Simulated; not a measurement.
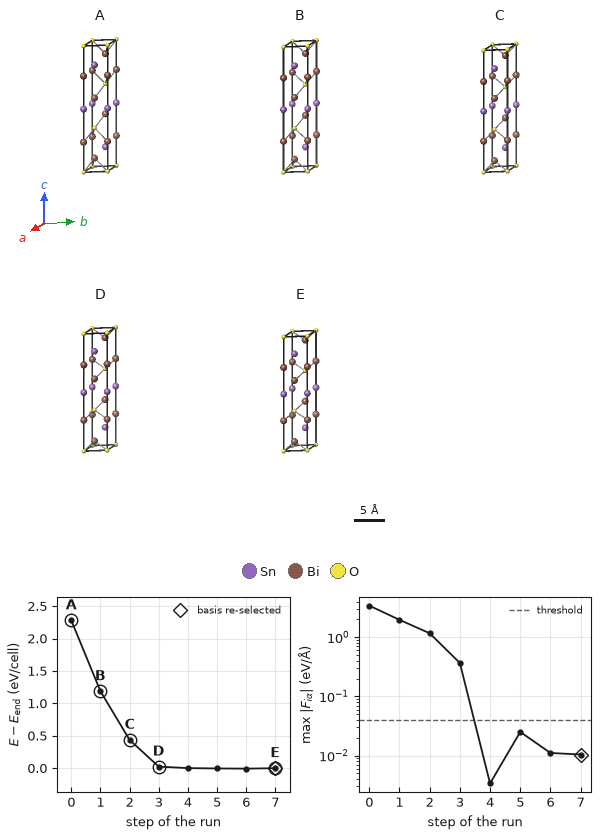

Frames of a relaxation of a crystal of SnBi2O (a generated structure, set up in R-3m) (coarse preliminary run), marked on the history of the run. The picture is a ball-and-stick view of the conventional cell (3 times the calculation's cell), seen slightly off an axis. Lengths and directions refer to the drawn axes.

Method: DFT PBE, scalar-relativistic, plane waves, PAW. Set-up: plane-wave cutoff 420 eV; k-point mesh 6 × 6 × 6; occupations gaussian; smearing width 0.1 eV; no spin polarisation; cell and atoms relaxed; force threshold 0.04 eV/Å; at most 70 steps.

**Describe the path.**

The largest moves relative to the cell, 0.59 Å, are those of Bi atoms. O and Sn stay in place. The drawn cell changes as follows: a = b 4.147 → 4.089 Å (−1.4 %), c 22.243 → 20.131 Å (−9.5 %); the volume changes by −12.0 %. Some distances before and after: Bi–O 3.200 → 2.710 Å. The space group stays R-3m (No. 166). Over 6 accepted moves (7 points after the start) the energy falls by 2.279 eV per cell of the calculation. The largest force component goes from 3.4 to 0.01 eV/Å. Pressure: 2.95 GPa at the start and 0.00 GPa at the end. At 1 point the geometry stayed and the basis and grid were re-selected for the new cell (energy shift of 6.5 meV per cell of the calculation at most each time). Energy changes below include the shifts from bases selected anew. From step 0 to 1: Bi atoms move most (0.20 Å), volume +1.0 %, energy −1.092 eV per cell of the calculation. From step 1 to 2: Bi atoms move most (0.19 Å), volume −5.5 %, energy −0.751 eV per cell of the calculation. From step 2 to 3: Bi atoms move most (0.18 Å), volume −7.4 %, energy −0.412 eV per cell of the calculation. From step 3 to 7: Bi atoms move most (0.06 Å), volume −0.3 %, energy −24.2 meV per cell of the calculation.

Time and hardware: the PBE cell relaxation behind this (4 atoms in its input) took 25 s (wall time) on one thread of Intel Xeon 6975P-C (Granite Rapids), with a peak memory of 0.45 GiB. The command was `dft run input.yaml --threads 1 --pin off --max-ram 2560MiB --backend cpu --events-out ev --progress --plain --runs-dir out`. The host was shared, and the program was a development build.
